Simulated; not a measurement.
**Run report: YbBrCl, geometry relaxation**

The run: geometry relaxation of YbBrCl (slab, 3 atoms in the cell). Method and program: DFT, PBE, dispersion d4, plane waves, PAW, no spin polarisation.

Figures and captions count atoms from 1; the log counts them from 0 in places.

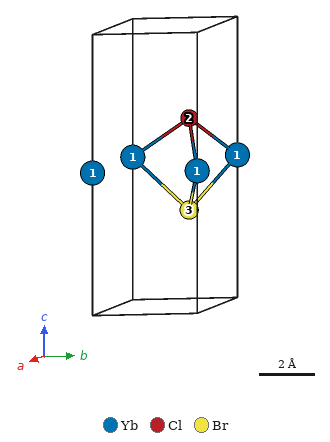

*The starting structure (ball-and-stick view of the cell of the calculation, with the vacuum cut short, seen slightly off an axis; atoms are numbered from 1 in the order of the input).*

Near neighbours in the crystal (not all of them lie inside the picture): Yb has 3 Br at 2.87 Å and 3 Cl at 2.73 Å; Cl has 3 Yb at 2.73 Å; Br has 3 Yb at 2.87 Å.

### Key numbers

```csv
quantity,value
outcome,converged
electrons treated,38
free energy,−17664.0771 eV
Fermi energy,−3.794 eV
gap on the k-point mesh,0.79 eV
final volume,412.34 Å³
largest force (length of the vector) at the end,0.002 eV/Å
hardware,"2 threads of Arm Neoverse V1, 24 GiB of memory available, shared host"
wall time,28 s (CPU time 55 s)
peak memory,0.59 GiB
```

### Remarks

Settings chosen away from the usual ones: hamiltonian.dispersion set to d4 (from d3bj). Warnings of the run: the SCF threshold is looser than advised for the printed stress.

### The input
```yaml
crystal:
  lattice:
    - [3.8573513345, 0.0, 0.0]
    - [-1.9286756673, 3.340564247, 0.0]
    - [0.0, 0.0, 32.0]
  atoms:
    - { symbol: Yb, position: [0.0, 0.0, 0.5023971639] }
    - { symbol: Cl, position: [0.3333333333, 0.6666666667, 0.5519937647] }
    - { symbol: Br, position: [0.3333333333, 0.6666666667, 0.4456090713] }
  periodic: [true, true, false]
basis:
  ecutwfc: 420
kpoints:
  mp_grid: { grid: [9, 9, 1] }
hamiltonian:
  xc: pbe
  dispersion: d4
scf:
  occupations: { method: gaussian, width: 0.02 }
output:
  forces: true
  eigenvalues: true
  stress: true
relax:
  adjacent_minimum: "off"
  f_tol: 0.01
  max_steps: 40
```

Run as:
```bash
dft run input.yaml --threads 2 --pin off --max-ram 5632MiB --backend cpu --events-out ev --progress --plain --runs-dir out
```

### Output
```
Warning: output.stress: scf.convergence.dr2_threshold = 1e-7 eV (the SCF's general default) is looser than the 3e-10 eV advised for a printed stress (1e-10 eV for each atom of the cell: 3). What an SCF threshold leaves in a stress goes as its square root, and in the free energy as the threshold itself, and one threshold admits the most on a small cell: of the crystals measured, under no hybrid functional and no lock of the moments, on runs that ended without the residual-converged pass, on stresses that held no estimate of that error, the worst erred by over 100 MPa in a component at 1e-7 eV an atom and by under 5 at 1e-10. Every solve of this run answers to scf.convergence.dr2_threshold, and the tensor of one is reported: a single SCF on the reported geometry and on this run's grids (its basis.xc_grid and basis.ecutrho_ratio typed), with scf.convergence.dr2_threshold at 3e-10 eV or tighter, prints it and tightens no other solve. Else set scf.convergence.dr2_threshold to 3e-10 eV or tighter. The threshold is an SCF's pass mark: one that does not reach it within its budget of iterations ends unconverged, or closes short of it on a stop that the run arms, and scf.convergence.dr2_threshold's page says what that costs each kind of run
Engine: dft, aarch64-unknown-linux-gnu
Pseudopotentials: kind: paw
Pseudopotential: Yb, paw, valence charge 24, recommended cutoff 420 eV (normal), Yb.paw
Pseudopotential: Cl, paw, valence charge 7, recommended cutoff 420 eV (normal), Cl.paw
Pseudopotential: Br, paw, valence charge 7, recommended cutoff 420 eV (normal), Br.paw
Functional definition: PBE
  parameter kappa = 0.804
  parameter beta = 0.06672455060314922
  exchange = pbe_x(kappa = kappa, mu = beta*pi^2/3)
  correlation = pbe_c(beta = beta)
Crystal: 3 atoms, lattice volume = 412.343 Å³
Basis set: ecut = 420 eV, 8099 PW (Γ), exchange–correlation on 54×54×432 points (8 copies of the dense FFT grid, shifted against one another)
Bands: 23, of which v1, the nominal top of the filled ones, is band 19 counted from 1 (18 counted from 0)
Symmetry: 6 space group operations
Space group: P3m1 (ITA 156), of the structure as read, at distance tolerance 7.4e-5 Å
k-points: 12 of 81 (time reversal used)
Non-local potential: Yb, projectors of the file, l = 0: 3, l = 1: 2, l = 2: 2, l = 3: 3
Non-local potential: Cl, projectors of the file, l = 0: 2, l = 1: 2, l = 2: 2
Non-local potential: Br, projectors of the file, l = 0: 2, l = 1: 2, l = 2: 2
PAW form: soft (Blöchl's): semilocal exchange-correlation on the pseudo side does not see the compensation charge
PAW one-centre angular grid: Yb, 590 points (default); XC on 64 Gauss nodes
PAW one-centre angular grid: Cl, 110 points (default); XC on 64 Gauss nodes
PAW one-centre angular grid: Br, 110 points (default); XC on 64 Gauss nodes
Initial density: superposition of atomic densities (neutral atoms: chi_scale 0, normalization atom), corrected by the library's trained network
Initial wavefunctions: pseudopotential atomic-orbital guess
Functional: x = pbe(κ = 0.804, μ = 0.2195149727645171), c = pbe(β = 0.06672455060314922)
SCF iter   1: F=—  HF=-17664.083116 eV  |F-HF|=—  |Δ(HF+E_count)|=         —  Δρ=1.24e-3  dr2=1.22e-2  ethr=1.77e-3  ⟨swp⟩=11.9  Hψ=2017  notcnv=0
preconditioner: auto → Resta (q_TF=auto, 1.834 Å⁻¹)  ε∞=2.8  [insulator: Δε(μ)=0.799 eV  Ē_g=7.409 eV  σ=0.020 eV  W_gap=1.00  n_scr=18 (ndim 8)  ℏωp=10.0 eV  f_vac=0.785  D(μ)=0.00/eV (n_scr^D=0)  ε∞_Penn≈2.8  vacuum switching on, ρ_ref=4.0e-3 e/Å³]
SCF iter   2: F=—  HF=-17664.076866 eV  |F-HF|=—  |Δ(HF+E_count)|=   6.25e-3  Δρ=1.03e-3  dr2=4.33e-3  ethr=3.22e-5  ⟨swp⟩=5.1  Hψ=877  notcnv=0
SCF iter   3: F=—  HF=-17664.078454 eV  |F-HF|=—  |Δ(HF+E_count)|=   1.59e-3  Δρ=2.08e-3  dr2=1.40e-2  ethr=1.14e-5  ⟨swp⟩=3.2  Hψ=660  notcnv=0  defer=1  recentre
SCF iter   4: F=—  HF=-17664.074737 eV  |F-HF|=—  |Δ(HF+E_count)|=   3.72e-3  Δρ=2.12e-4  dr2=1.61e-4  ethr=1.14e-5  ⟨swp⟩=3.7  Hψ=624  notcnv=0  defer=1
SCF iter   5: F=—  HF=-17664.074623 eV  |F-HF|=—  |Δ(HF+E_count)|=   1.14e-4  Δρ=7.56e-5  dr2=2.09e-5  ethr=4.25e-7  ⟨swp⟩=3.2  Hψ=791  notcnv=0
SCF iter   6: F=—  HF=-17664.074626 eV  |F-HF|=—  |Δ(HF+E_count)|=   2.83e-6  Δρ=3.68e-5  dr2=5.29e-6  ethr=5.51e-8  ⟨swp⟩=2.6  Hψ=552  notcnv=0
SCF iter   7: F=-17664.074625 eV  HF=-17664.074626 eV  |F-HF|=4.16e-7  |Δ(HF+E_count)|=   3.46e-8  Δρ=9.51e-6  dr2=3.20e-7  ethr=6.58e-9  ⟨swp⟩=12.4  Hψ=1824  notcnv=0
SCF 1 converged in 7 iterations: F = -17664.074625 eV  dr2 = 3.20e-7
  greatest PAW one-centre occupation: 0.996 electrons in one spin orbital (limit 2), on the Yb atom at site 0 (counted from 0), in its partial waves of l = 0
relax step   1: F+E_penalty+E_count = -17664.07462524 eV  Δ(F+E_penalty+E_count) = +0.000e0 eV  max|allowed force component| = 1.363e-1 eV/Å  Δτ_max = 0.0000 Å  (7 SCF iters, dr2 threshold 2.50e-6 eV, accepted)
Initial density: handed on by an earlier stage of this run
Initial wavefunctions: those handed on with the density
iter 1 solved again at ethr=1.10e-5 eV; its pass at ethr=3.10e-3 eV (dr2=4.19e-3 eV) is discarded
SCF iter   1: F=—  HF=-17664.077127 eV  |F-HF|=—  |Δ(HF+E_count)|=         —  Δρ=6.32e-4  dr2=4.34e-3  ethr=1.10e-5  ⟨swp⟩=3.2  Hψ=1159  notcnv=0
preconditioner: auto → Resta (q_TF=auto, 1.834 Å⁻¹)  ε∞=2.8  [insulator: Δε(μ)=0.793 eV  Ē_g=7.380 eV  σ=0.020 eV  W_gap=1.00  n_scr=18 (ndim 8)  ℏωp=10.0 eV  f_vac=0.782  D(μ)=0.00/eV (n_scr^D=0)  ε∞_Penn≈2.8  vacuum switching on, ρ_ref=3.9e-3 e/Å³]
SCF iter   2: F=—  HF=-17664.076093 eV  |F-HF|=—  |Δ(HF+E_count)|=   1.03e-3  Δρ=3.67e-4  dr2=6.62e-4  ethr=1.10e-5  ⟨swp⟩=2.6  Hψ=490  notcnv=0
SCF iter   3: F=—  HF=-17664.076729 eV  |F-HF|=—  |Δ(HF+E_count)|=   6.36e-4  Δρ=9.49e-4  dr2=2.92e-3  ethr=1.74e-6  ⟨swp⟩=3.4  Hψ=681  notcnv=0
SCF iter   4: F=—  HF=-17664.076005 eV  |F-HF|=—  |Δ(HF+E_count)|=   7.24e-4  Δρ=7.61e-5  dr2=3.23e-5  ethr=1.74e-6  ⟨swp⟩=2.2  Hψ=543  notcnv=0
SCF iter   5: F=—  HF=-17664.076000 eV  |F-HF|=—  |Δ(HF+E_count)|=   5.20e-6  Δρ=1.99e-5  dr2=1.80e-6  ethr=8.49e-8  ⟨swp⟩=3.5  Hψ=618  notcnv=0
iter 6 did not close the SCF: its close was put off until two iterations running show no level that it waits for move by more than its bar (scf_convergence_deferred on its scf_iter line)
SCF iter   6: F=-17664.076000 eV  HF=-17664.076000 eV  |F-HF|=1.43e-7  |Δ(HF+E_count)|=   4.02e-7  Δρ=8.27e-6  dr2=2.93e-7  ethr=3.06e-9  ⟨swp⟩=12.2  Hψ=1930  notcnv=0
iter 7 did not close the SCF: its close was put off until two iterations running show no level that it waits for move by more than its bar (scf_convergence_deferred on its scf_iter line)
SCF iter   7: F=-17664.076000 eV  HF=-17664.076000 eV  |F-HF|=4.92e-8  |Δ(HF+E_count)|=   6.81e-9  Δρ=3.41e-6  dr2=5.20e-8  ethr=7.71e-10  ⟨swp⟩=3.8  Hψ=1320  notcnv=0
SCF iter   8: F=-17664.076000 eV  HF=-17664.076000 eV  |F-HF|=2.65e-9  |Δ(HF+E_count)|=   3.00e-9  Δρ=1.06e-6  dr2=4.21e-9  ethr=1.37e-10  ⟨swp⟩=3.1  Hψ=1132  notcnv=0
SCF 2 converged in 8 iterations: F = -17664.076000 eV  dr2 = 4.21e-9
relax step   2: F+E_penalty+E_count = -17664.07600046 eV  Δ(F+E_penalty+E_count) = -1.375e-3 eV  max|allowed force component| = 9.007e-2 eV/Å  Δτ_max = 0.0322 Å  (8 SCF iters, dr2 threshold 1.16e-6 eV, accepted)
SCF iter   1: F=—  HF=-17664.077195 eV  |F-HF|=—  |Δ(HF+E_count)|=         —  Δρ=2.50e-4  dr2=6.94e-4  ethr=1.78e-5  ⟨swp⟩=4.1  Hψ=762  notcnv=0
preconditioner: auto → Resta (q_TF=auto, 1.834 Å⁻¹)  ε∞=2.8  [insulator: Δε(μ)=0.789 eV  Ē_g=7.389 eV  σ=0.020 eV  W_gap=1.00  n_scr=18 (ndim 8)  ℏωp=10.0 eV  f_vac=0.783  D(μ)=0.00/eV (n_scr^D=0)  ε∞_Penn≈2.8  vacuum switching on, ρ_ref=4.0e-3 e/Å³]
SCF iter   2: F=—  HF=-17664.077013 eV  |F-HF|=—  |Δ(HF+E_count)|=   1.83e-4  Δρ=1.26e-4  dr2=8.76e-5  ethr=1.83e-6  ⟨swp⟩=3.4  Hψ=661  notcnv=0
SCF iter   3: F=—  HF=-17664.077180 eV  |F-HF|=—  |Δ(HF+E_count)|=   1.67e-4  Δρ=3.37e-4  dr2=3.76e-4  ethr=2.31e-7  ⟨swp⟩=3.2  Hψ=594  notcnv=0
SCF iter   4: F=—  HF=-17664.077096 eV  |F-HF|=—  |Δ(HF+E_count)|=   8.41e-5  Δρ=3.73e-5  dr2=6.48e-6  ethr=2.31e-7  ⟨swp⟩=2.8  Hψ=547  notcnv=0
iter 5 did not close the SCF: its close was put off until two iterations running show no level that it waits for move by more than its bar (scf_convergence_deferred on its scf_iter line)
SCF iter   5: F=-17664.077094 eV  HF=-17664.077095 eV  |F-HF|=1.23e-7  |Δ(HF+E_count)|=   1.07e-6  Δρ=8.04e-6  dr2=3.35e-7  ethr=1.33e-9  ⟨swp⟩=10.2  Hψ=2203  notcnv=0
SCF iter   6: F=-17664.077095 eV  HF=-17664.077095 eV  |F-HF|=3.49e-8  |Δ(HF+E_count)|=   4.51e-8  Δρ=3.80e-6  dr2=7.78e-8  ethr=8.82e-10  ⟨swp⟩=4.2  Hψ=1435  notcnv=0
SCF 3 converged in 6 iterations: F = -17664.077095 eV  dr2 = 7.78e-8
relax step   3: F+E_penalty+E_count = -17664.07709459 eV  Δ(F+E_penalty+E_count) = -1.094e-3 eV  max|allowed force component| = 1.870e-3 eV/Å  Δτ_max = 0.0128 Å  (6 SCF iters, dr2 threshold 5.07e-7 eV, accepted)
iter 1 solved again at ethr=2.03e-10 eV; its pass at ethr=3.10e-3 eV (dr2=7.70e-8 eV) is discarded
SCF iter   1: F=—  HF=-17664.077086 eV  |F-HF|=—  |Δ(HF+E_count)|=         —  Δρ=3.82e-6  dr2=7.72e-8  ethr=2.03e-10  ⟨swp⟩=1.0  Hψ=840  notcnv=0
preconditioner: auto → Resta (q_TF=auto, 1.834 Å⁻¹)  ε∞=2.8  [insulator: Δε(μ)=0.790 eV  Ē_g=7.392 eV  σ=0.020 eV  W_gap=1.00  n_scr=18 (ndim 8)  ℏωp=10.0 eV  f_vac=0.783  D(μ)=0.00/eV (n_scr^D=0)  ε∞_Penn≈2.8  vacuum switching on, ρ_ref=4.0e-3 e/Å³]
SCF iter   2: F=-17664.077095 eV  HF=-17664.077095 eV  |F-HF|=7.22e-9  |Δ(HF+E_count)|=   8.16e-6  Δρ=2.04e-6  dr2=1.98e-8  ethr=2.03e-10  ⟨swp⟩=7.7  Hψ=1585  notcnv=0
SCF 4 converged in 2 iterations: F = -17664.077095 eV  dr2 = 1.98e-8
relax step   4: F+E_penalty+E_count = -17664.07709462 eV  Δ(F+E_penalty+E_count) = -2.817e-8 eV  max|allowed force component| = 1.871e-3 eV/Å  Δτ_max = 0.0000 Å  (2 SCF iters, accepted)
```

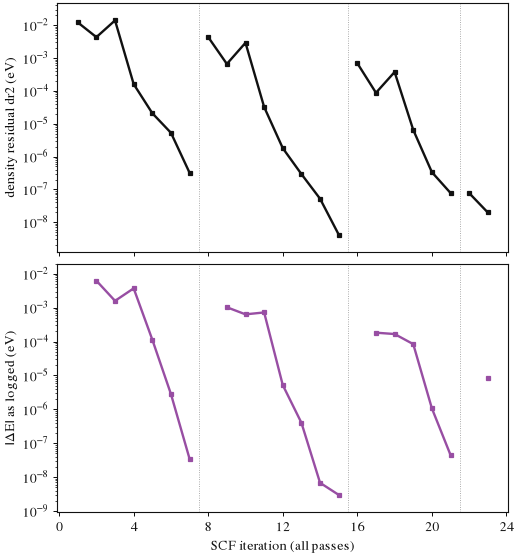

*Convergence of the self-consistent field: density residual dr2 and size of the energy change against the SCF iteration. The dotted lines part the SCF passes of the relaxation: geometry steps, rejected trials and re-solves on a re-selected basis.*

The passes take 7, 8, 6 and 2 iterations.

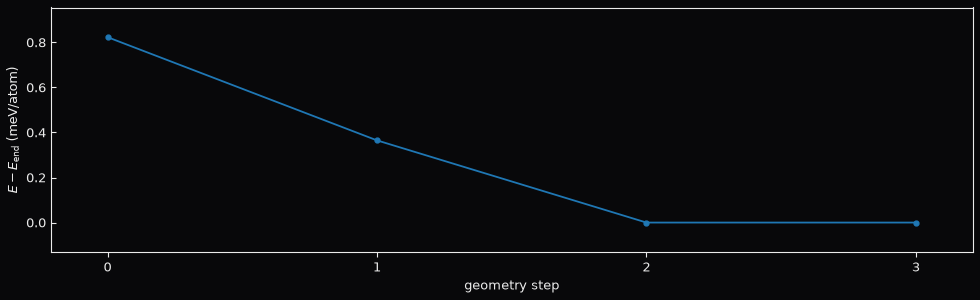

*Progress of the relaxation, step by step (the first geometry is step 0 here and step 1 in the log).*

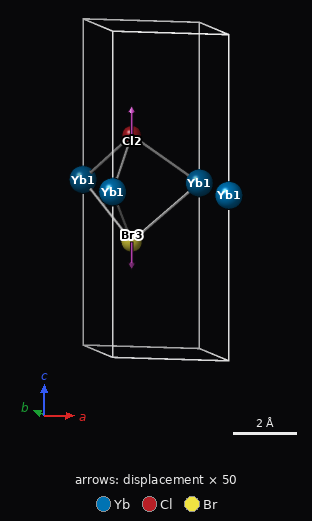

*The starting structure with the displacements as pink arrows, magnified 50 times (ball-and-stick view of the cell of the calculation, with the vacuum cut short, seen slightly off an axis).*

The energy falls by 0.8 meV per atom in 3 geometry steps. The largest force component goes from 0.14 to 0.0019 eV/Å. The largest move is that of Cl2, 0.019 Å. By element the largest moves are Cl 0.019 Å, Br 0.019 Å, Yb 0.001 Å. The cell stays as it was. Distances before and after: Yb1–Cl2 2.735 → 2.747 Å, Yb1–Br3 2.874 → 2.886 Å. (Atoms are counted from 1 in the order of the input.)

```
SCF converged after 2 iterations
Free energy (F): -17664.077095 eV
Harris-Foulkes:  -17664.077095 eV  (|F-HF|=7.22e-9)
Internal energy: -17664.077095 eV  (E = F + TS)
E sigma→0 (E₀):  -17664.077095 eV
Fermi energy:    -3.793771 eV
--- Per-component energies (eV) ---
  E_band       = -531.372284
  E_kinetic    = 650.377165
  E_local      = -74578.622493  (includes V_loc(G=0)·N_el)
  E_nonlocal   = 656.023730
  E_hartree    = 36534.633397
  E_xc         = -535.781742
  E_vxc        = -430.093331  (∫ρ·V_xc dr)
  E_paw        = -10264.113958  (= ΣΔE_a)
  E_vpaw       = 101.663041  (= ΣTr[D̂ρ^β])
  E_aug_tail   = 0.000093  (compensation charges beyond the density's cutoff)
  E_ewald      = 29873.922388
  E_disp       = -0.515673  (pairwise vdW)
  E_smearing   = -0.000000  (= −TS)
  E_closure    = 0.000000  (closes the sum)
  Σ components = -17664.077095   (vs F -17664.077095, Δ=0.00e0)
--- Forces (eV/Å), atoms counted from 1 ---
  atom   1  Yb    -0.00000000    -0.00000000     0.00020244
  atom   2  Cl    -0.00000000    -0.00000000    -0.00185971
  atom   3  Br     0.00000000    -0.00000000     0.00168965
  max |Σ_I F_I| component: 3.24e-5 eV/Å
--- 2D stress c σ (N/m, compression-positive) ---
        0.988900       0.000000       0.000000
        0.000000       0.988900       0.000000
        0.000000       0.000000       0.000000
  P = ½ c Tr σ = 0.9889 N/m
--- Band table (eV; the first three rows and the last of 12) ---
  k-point 0: bands = ["-55.7384", "-28.2480", "-28.2081", "-28.2081", "-21.1476", "-20.3571", "-10.3964", "-8.8612", "-8.8612", "-8.2450", "-7.5908", "-7.5908", "-4.5576", "-4.3156", "-4.2270", "-4.2270", "-4.2091", "-4.2091", "-4.1954", "-2.8970", "-1.7306", "-0.9454", "-0.9454"]
  k-point 1: bands = ["-55.7376", "-28.2436", "-28.2347", "-28.2142", "-21.1040", "-20.3404", "-10.3027", "-9.0806", "-8.8815", "-8.2367", "-7.8770", "-7.6479", "-4.5133", "-4.3267", "-4.2351", "-4.2297", "-4.2235", "-4.2164", "-4.1914", "-2.7408", "-1.6448 (-1.6448°)", "-1.0344", "-0.7994"]
  k-point 2: bands = ["-55.7354", "-28.3195", "-28.2297", "-28.2128", "-21.0009", "-20.2901", "-10.0827", "-9.5272", "-8.9391", "-8.5889", "-8.1228", "-7.7790", "-4.4527", "-4.3534", "-4.2582", "-4.2527", "-4.2339", "-4.2101", "-4.1954", "-2.9316", "-1.0349 (-1.0349°)", "-0.8741", "-0.5303"]
  k-point 11: bands = ["-55.7302", "-28.4212", "-28.3488", "-28.1525", "-20.8054", "-20.1099", "-9.8578", "-9.8549", "-9.4809", "-9.1289", "-8.7825", "-8.1300", "-4.4139", "-4.3408", "-4.3073", "-4.2876", "-4.2649", "-4.2367", "-4.2151", "-2.6600", "-0.4222", "0.4774", "0.8032"]
  ° read free of the cell's end (the report's vacuum.weakly_bound_levels)
--- Relaxed structure (4 steps of the walk, 4 accepted, 0 SCFs on fresh bases) ---
  F+E_penalty+E_count = -17664.07709462 eV   max|allowed force component| = 1.871e-3 eV/Å
  cell:  # Å, volume = 412.3434 Å³
    - [3.85735133450069, 2.8867436965586886e-11, 0.0]
    - [-1.928675667275345, 3.3405642469849695, 0.0]
    - [0.0, 0.0, 32.0]
  atoms:
    - { symbol: Yb, position: [1.4574422663183792e-20, -3.700743415524895e-17, 0.5023697556708708] }
    - { symbol: Cl, position: [0.33333333333333326, 0.6666666666666666, 0.5526023456464285] }
    - { symbol: Br, position: [0.33333333333333326, 0.6666666666666666, 0.44502789858270064] }
```

### Trajectory as extended XYZ (Å, eV, eV/Å), 4 frames, from step=1 to step=4
```
3
Lattice="3.8574 0.0000 0.0000 -1.9287 3.3406 0.0000 0.0000 0.0000 32.0000" Properties=species:S:1:pos:R:3:forces:R:3 step=1 energy=-17664.07463
Yb    0.0000    0.0000   16.0767    0.0000   0.0000  -0.0083
Cl    0.0000    2.2270   17.6638    0.0000   0.0000   0.1363
Br    0.0000    2.2270   14.2595    0.0000   0.0000  -0.1281
3
Lattice="3.8574 0.0000 0.0000 -1.9287 3.3406 0.0000 0.0000 0.0000 32.0000" Properties=species:S:1:pos:R:3:forces:R:3 step=2 energy=-17664.07600
Yb    0.0000    0.0000   16.0751    0.0000   0.0000   0.0086
Cl    0.0000    2.2270   17.6960    0.0000   0.0000  -0.0901
Br    0.0000    2.2270   14.2289    0.0000   0.0000   0.0815
3
Lattice="3.8574 0.0000 0.0000 -1.9287 3.3406 0.0000 0.0000 0.0000 32.0000" Properties=species:S:1:pos:R:3:forces:R:3 step=3 energy=-17664.07710
Yb    0.0000    0.0000   16.0758    0.0000   0.0000   0.0002
Cl    0.0000    2.2270   17.6833    0.0000   0.0000  -0.0019
Br    0.0000    2.2270   14.2409    0.0000   0.0000   0.0016
3
Lattice="3.8574 0.0000 0.0000 -1.9287 3.3406 0.0000 0.0000 0.0000 32.0000" Properties=species:S:1:pos:R:3:forces:R:3 step=4 energy=-17664.07710
Yb    0.0000    0.0000   16.0758    0.0000   0.0000   0.0002
Cl    0.0000    2.2270   17.6833    0.0000   0.0000  -0.0019
Br    0.0000    2.2270   14.2409    0.0000   0.0000   0.0017
```
